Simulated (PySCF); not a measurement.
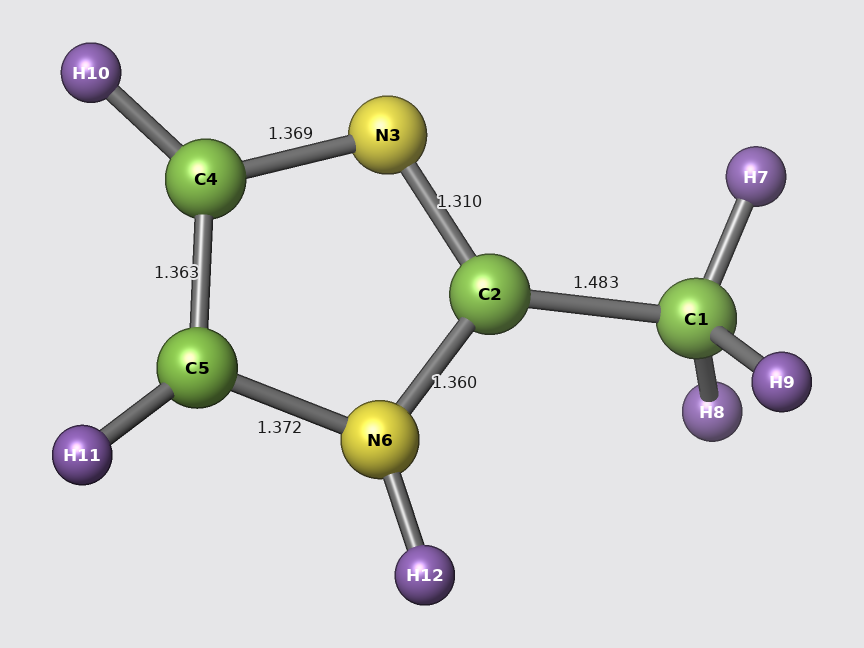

The numbers beside the sticks are distances in Å. Sticks don't show bond order. The computed structure is the end point of a PBE0-D3(BJ)/def2-TZVP optimisation. No frequency run is at hand to confirm it as a minimum.

Which of the marked bonds are single, double, triple or aromatic?

C1–C2 single; C2–N3 aromatic; C2–N6 aromatic; N3–C4 aromatic; C4–C5 aromatic; C5–N6 aromatic.

Give the structure as SMILES.

Cc1ncc[nH]1

Time and hardware: the PBE0-D3(BJ)/def2-TZVP geometry optimisation behind this (12 atoms in its input) took 2.5 min of wall time on one thread of AMD EPYC 7R43, with a peak memory of 1.1 GiB. The host was shared, so the time is rough.
